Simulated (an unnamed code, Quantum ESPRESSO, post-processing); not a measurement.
# SrO(001): dielectric constant from slabs in a field, part 3 of 7

Wanted: electronic and ionic screening from finite-field slabs, the first being SrO(001), 5 layers.

Quantum ESPRESSO 7.5; plane-wave DFT, PBE, GBRV ultrasoft pseudopotentials; geometry by the unnamed code with PAW datasets.

So far. Step 3 (Self-consistent run, 5 layers: no field): The run needed 18 iterations to bring the estimated error under 1e-10 Ry. Step 4 (Electrostatic potential, 5 layers): The vacuum is flat to 0.3 meV/Å, so its level is well defined. Inside the slab the curve depends on the local part of the pseudopotentials; only the vacuum level has a meaning of its own.

### Step 5. Self-consistent run, 5 layers: field 0.1 V/Å

With the ions clamped, only the electrons screen the field of 0.1 V/Å.

Contents of n5.f1.in:

```
&control
  prefix = 'n5.f1'
  outdir = './out'
  pseudo_dir = './pseudo'
  calculation = 'scf'
  tprnfor = .true.
  tefield = .true.
  dipfield = .true.
/
&system
  ibrav = 0
  nat = 10
  ntyp = 2
  ecutwfc = 40
  ecutrho = 200
  occupations = 'fixed'
  edir = 3
  emaxpos = 0.97
  eopreg = 0.04
  eamp = 0.00194469
/
&electrons
  conv_thr = 1e-10
  mixing_beta = 0.5
  electron_maxstep = 120
/
ATOMIC_SPECIES
  Sr  87.6200  sr_pbe_v1.uspp.F.UPF
  O   15.9990  o_pbe_v1.2.uspp.F.UPF
CELL_PARAMETERS angstrom
  3.67695526220000 0.00000000000000 0.00000000000000
  0.00000000000000 3.67695526220000 0.00000000000000
  0.00000000000000 0.00000000000000 26.40000000000000
ATOMIC_POSITIONS crystal
  Sr  0.000000000000 0.000000000000 0.304703409101
  O   0.500000000000 0.500000000000 0.306844455462
  Sr  0.500000000000 0.500000000000 0.401541621985
  O   -0.000000000000 0.000000000000 0.400680111226
  Sr  -0.000000000000 -0.000000000000 0.499999998144
  O   0.500000000000 0.500000000000 0.500000000552
  Sr  0.500000000000 0.500000000000 0.598458381692
  O   0.000000000000 0.000000000000 0.599319885494
  Sr  -0.000000000000 0.000000000000 0.695296590385
  O   0.500000000000 0.500000000000 0.693155545960
K_POINTS automatic
  6 6 1 0 0 0
```

Command:

```
OMP_NUM_THREADS=1 mpirun -n 8 pw.x -nk 2 -in n5.f1.in > n5.f1.out
```

The program printed:

```text
[banner, memory and clock lines left out]
Program PWSCF v.7.5 starts
[citation notice left out]

[...]
bravais-lattice index     =            0
     lattice parameter (alat)  =       6.9484  a.u.
     unit-cell volume          =    2408.6695 (a.u.)^3
     number of atoms/cell      =           10
     number of atomic types    =            2
     number of electrons       =        80.00
     number of Kohn-Sham states=           40
     kinetic-energy cutoff     =      40.0000  Ry
     charge density cutoff     =     200.0000  Ry
     scf convergence threshold =      1.0E-10
     mixing beta               =       0.5000
     number of iterations used =            8  plain     mixing
     Exchange-correlation= SLA  PW   PBE  PBE
                           (   1   4   3   4   0   0   0)

[...]
PseudoPot. # 1 for Sr read from file:
     ./pseudo/sr_pbe_v1.uspp.F.UPF
     Pseudo is Ultrasoft + core correction, Zval = 10.0
     Generated by new atomic code, or converted to UPF format
     Using radial grid of  883 points,  6 beta functions with:
                l(1) =   0
                l(2) =   0
                l(3) =   1
                l(4) =   1
                l(5) =   2
                l(6) =   2
     Q(r) pseudized with  6 coefficients,  rinner =    1.400   1.400   1.400
                                                       1.400   1.400

     PseudoPot. # 2 for O  read from file:
     ./pseudo/o_pbe_v1.2.uspp.F.UPF
     Pseudo is Ultrasoft + core correction, Zval =  6.0
     Generated by new atomic code, or converted to UPF format
     Using radial grid of  737 points,  5 beta functions with:
                l(1) =   0
                l(2) =   0
                l(3) =   1
                l(4) =   1
                l(5) =   2
     Q(r) pseudized with  8 coefficients,  rinner =    0.900   0.900   0.900
                                                       0.900   0.900

     atomic species   valence    mass     pseudopotential
     Sr               10.00    87.62000     Sr( 1.00)
     O                 6.00    15.99900     O ( 1.00)

     No symmetry found

[...]
number of k points=    20
[...]
Dense  grid:   115121 G-vectors     FFT dimensions: (  32,  32, 225)

     Smooth grid:    82233 G-vectors     FFT dimensions: (  27,  27, 216)

     Check: negative core charge=   -0.000002

     Initial potential from superposition of free atoms

     starting charge      79.8317, renormalised to      80.0000

     negative rho (up, down):  3.110E-01 0.000E+00

     Adding external electric field

     Computed dipole along edir(3) :
        Dipole                0.0000 Ry au,          0.0000 Debye
        Dipole field          0.0000 Ry au,

        E field amplitude [Ha a.u.]:  1.9447E-03
        Potential amp.        0.1863 Ry
        Total length         47.8932 bohr

     Starting wfcs are   85 randomized atomic wfcs

     Self-consistent Calculation

     iteration #  1     ecut=    40.00 Ry     beta= 0.50
     Davidson diagonalization with overlap
     ethr =  1.00E-02,  avg # of iterations =  1.0

     negative rho (up, down):  3.146E-01 0.000E+00

     Adding external electric field

     Computed dipole along edir(3) :
        Dipole                0.1178 Ry au,          0.2993 Debye
        Dipole field          0.0006 Ry au,

        E field amplitude [Ha a.u.]:  1.9447E-03
        Potential amp.        0.1274 Ry
        Total length         47.8932 bohr

     total energy              =    -511.73164591 Ry
     estimated scf accuracy    <       4.45221720 Ry

     iteration #  2     ecut=    40.00 Ry     beta= 0.50
[...]
negative rho (up, down):  3.185E-01 0.000E+00

[...]
Dipole                0.2118 Ry au,          0.5384 Debye
[...]
E field amplitude [Ha a.u.]:  1.9447E-03
[...]
total energy              =    -512.78914152 Ry
     estimated scf accuracy    <       3.71003661 Ry

     iteration #  3     ecut=    40.00 Ry     beta= 0.50
[...]
negative rho (up, down):  3.218E-01 0.000E+00

[...]
Dipole                0.0797 Ry au,          0.2025 Debye
[...]
E field amplitude [Ha a.u.]:  1.9447E-03
[...]
total energy              =    -513.38477028 Ry
     estimated scf accuracy    <       0.08095809 Ry

     iteration #  4     ecut=    40.00 Ry     beta= 0.50
[...]
negative rho (up, down):  3.249E-01 0.000E+00

[...]
Dipole                0.1256 Ry au,          0.3192 Debye
[...]
E field amplitude [Ha a.u.]:  1.9447E-03
[...]
total energy              =    -513.43556705 Ry
     estimated scf accuracy    <       0.13491036 Ry

     iteration #  5     ecut=    40.00 Ry     beta= 0.50
[...]
negative rho (up, down):  3.246E-01 0.000E+00

[...]
Dipole                0.1510 Ry au,          0.3837 Debye
[...]
E field amplitude [Ha a.u.]:  1.9447E-03
[...]
total energy              =    -513.43740288 Ry
     estimated scf accuracy    <       0.02848376 Ry

     iteration #  6     ecut=    40.00 Ry     beta= 0.50
[...]
negative rho (up, down):  3.250E-01 0.000E+00

[...]
Dipole                0.1479 Ry au,          0.3760 Debye
[...]
E field amplitude [Ha a.u.]:  1.9447E-03
[...]
total energy              =    -513.43863568 Ry
     estimated scf accuracy    <       0.00629683 Ry

[...]
iteration # 15     ecut=    40.00 Ry     beta= 0.50
[...]
negative rho (up, down):  3.254E-01 0.000E+00

[...]
Dipole                0.1505 Ry au,          0.3826 Debye
[...]
E field amplitude [Ha a.u.]:  1.9447E-03
[...]
total energy              =    -513.43956230 Ry
     estimated scf accuracy    <          1.8E-09 Ry

     iteration # 16     ecut=    40.00 Ry     beta= 0.50
[...]
negative rho (up, down):  3.254E-01 0.000E+00

[...]
Dipole                0.1505 Ry au,          0.3826 Debye
[...]
E field amplitude [Ha a.u.]:  1.9447E-03
[...]
total energy              =    -513.43956230 Ry
     estimated scf accuracy    <          2.0E-10 Ry

     iteration # 17     ecut=    40.00 Ry     beta= 0.50
[...]
negative rho (up, down):  3.254E-01 0.000E+00

[...]
Dipole                0.1505 Ry au,          0.3826 Debye
[...]
E field amplitude [Ha a.u.]:  1.9447E-03
[...]
total energy              =    -513.43956230 Ry
     estimated scf accuracy    <          1.3E-10 Ry

     iteration # 18     ecut=    40.00 Ry     beta= 0.50
[...]
negative rho (up, down):  3.254E-01 0.000E+00

[...]
Dipole                0.1505 Ry au,          0.3826 Debye
[...]
E field amplitude [Ha a.u.]:  1.9447E-03
[...]
End of self-consistent calculation

          k = 0.0000 0.0000 0.0000 ( 10189 PWs)   bands (ev):

   -30.9738 -30.7343 -30.5975 -30.3853 -30.2501 -13.9174 -13.7840 -13.5822
   -13.4307 -12.9495 -12.8447 -12.8053 -12.8053 -12.5762 -12.5762 -12.5312
   -12.5312 -12.4806 -12.2876 -12.2876 -12.1499 -12.1499 -12.0590 -11.8114
   -11.5731   0.7544   0.8147   1.2453   1.4120   1.6763   1.6763   1.7313
     1.7313   1.7707   1.8250   1.8250   1.9252   1.9252   2.1692   2.1692

          k = 0.0000 0.1667 0.0000 ( 10232 PWs)   bands (ev):

   -30.9634 -30.7237 -30.5847 -30.3773 -30.2418 -14.0931 -14.0021 -13.8246
   -13.7180 -13.4660 -13.0645 -12.7806 -12.7678 -12.5692 -12.5474 -12.5039
   -12.4050 -12.2979 -12.2735 -12.1376 -12.0698 -11.8001 -11.7397 -11.5821
   -11.4174   0.6393   0.6936   1.1439   1.1905   1.3093   1.3465   1.4211
     1.4359   1.4826   1.5449   1.5802   1.6434   1.6686   1.8132   1.9145

[...]
highest occupied level (ev):     2.1692

!    total energy              =    -513.43956230 Ry
     estimated scf accuracy    <          8.7E-12 Ry

     The total energy is the sum of the following terms:
     one-electron contribution =   -3822.58697287 Ry
     hartree contribution      =    1936.42783714 Ry
     xc contribution           =    -128.46240079 Ry
     ewald contribution        =    1501.18244148 Ry
     electric field correction =      -0.00046727 Ry

     convergence has been achieved in  18 iterations

     negative rho (up, down):  3.254E-01 0.000E+00

     Forces acting on atoms (cartesian axes, Ry/au):

     atom    1 type  1   force =     0.00000000    0.00000001    0.00202976
     atom    2 type  2   force =    -0.00000000    0.00000000   -0.00230892
     atom    3 type  1   force =    -0.00000001    0.00000001    0.00239176
     atom    4 type  2   force =    -0.00000000    0.00000000   -0.00231839
     atom    5 type  1   force =    -0.00000002   -0.00000002    0.00248602
     atom    6 type  2   force =     0.00000000   -0.00000000   -0.00249009
     atom    7 type  1   force =     0.00000001   -0.00000001    0.00234263
     atom    8 type  2   force =    -0.00000000    0.00000000   -0.00239824
     atom    9 type  1   force =     0.00000001    0.00000001    0.00226927
     atom   10 type  2   force =    -0.00000000    0.00000000   -0.00200380

     Total force =     0.007303     Total SCF correction =     0.000003

[...]
```

This step gave:

| Property | Result |
| --- | --- |
| free energy | -6985.7011 eV |
| dipole along the normal | 0.07966 e·Å |
| valence top, on the run's zero | 2.169 eV |

### Step 6. Potential by pp.x, 5 layers

Contents of n5.f1.pot.in:

```
&inputpp
  prefix = 'n5.f1'
  outdir = './out'
  filplot = 'n5.f1.pot.dat'
  plot_num = 11
/
```

Command:

```
OMP_NUM_THREADS=1 mpirun -n 8 pp.x -in n5.f1.pot.in > n5.f1.pot.out
```

Numbers from this step:

* slope of the potential above: 0.1002 eV/Å
* upper vacuum line continued to the top atoms, over the valence top: 3.470 eV
* slope of the potential below: 0.09965 eV/Å
* lower vacuum line continued to the bottom atoms, over the valence top: 3.504 eV

The slope in the vacuum is 0.100 eV/Å for an applied 0.10 V/Å, as it should be.

Each curve counts from the valence top of its own run.

The potential energy (potential at 0.0 V/Å) oscillates, so the rows of the table below give means over windows of 2.58 Å about each position, cut where the curve ends. Its maxima inside the range that stand out by 2 % of the span (Å: eV): 9.3: 1.99, 11.9: 1.86, 14.5: 1.86, 17.1: 1.99. Its minima: 8.1: -19.1, 10.6: -19.1, 13.3: -19.1, 15.8: -19.1, 18.3: -19.1.

The runs together. Potential energy against z; means over each step:

```
z (Å)  potential at 0.0 V/Å (eV)  potential at 0.1 V/Å (eV)
 1.29                       3.60                       2.85
 3.87                       3.60                       3.08
 6.45                       1.34                       1.04
 9.03                      -5.98                      -6.20
11.61                      -5.69                      -5.85
14.19                      -5.72                      -5.82
16.77                      -5.98                      -6.01
19.35                      -3.43                      -3.40
21.93                       3.59                       3.81
24.51                       3.60                       4.07
```

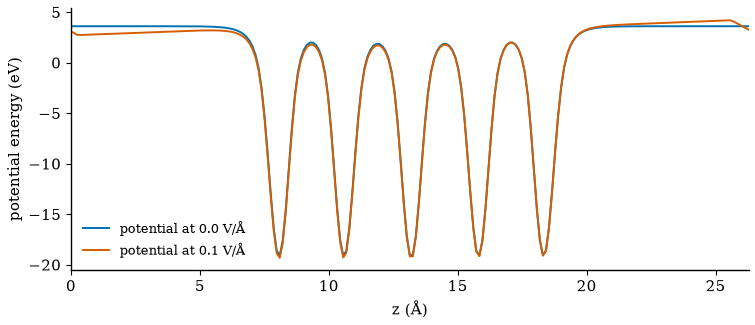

Potential energy, plotted against z.

### Step 7. Clamped-ion dielectric constant from the field inside the slab, 5 layers

Numbers from this step:

* change of slope in the vacuum: 0.09991 eV/Å
* polarisability a cell: 11.48 Å³
* sheet polarisability 4πα/A: 10.67 Å
* change of slope inside: 0.02631 eV/Å
* dielectric constant: 3.798

Running mean over one layer period, set to zero at the slab's centre. The change of the potential energy, second field less first by z:

```
z (Å)  change of the potential energy, second field less first (eV)
  0.0                                                        -0.156
  2.5                                                        -0.533
  5.0                                                        -0.288
  7.5                                                        -0.134
 10.0                                                       -0.0804
 12.5                                                       -0.0169
 15.0                                                        0.0489
 17.5                                                         0.107
 20.0                                                         0.185
 22.5                                                         0.402
 25.0                                                         0.514
```

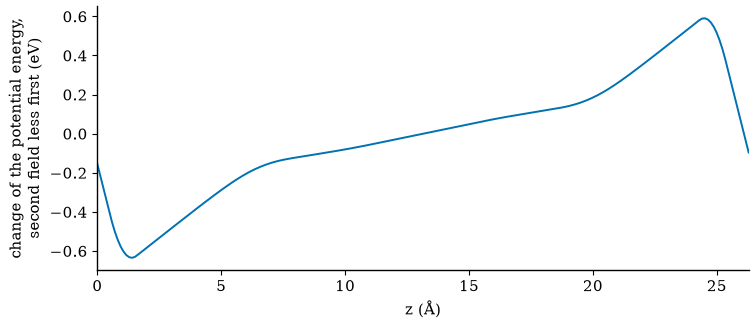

Change of the potential energy, second field less first, plotted against z.

ε = 0.0999 / 0.0263 = 3.80.

(Continued in part 4 of 7.)

[Logs are printed without paths, hosts, clocks, repeated set-up lines and the standing remarks that a program may print on its own settings, such as how far it seeks lower states.]

[Hosts, paths, dates, database ids (printed as entryN), source tags and the programs' standing remarks are cut or masked in the printed files.]

[Maps of the electrostatic potential energy from the unnamed code leave out the sawtooth potential of an applied field or a dipole correction, so their vacuum need not be flat; planar profiles and work functions include it.]
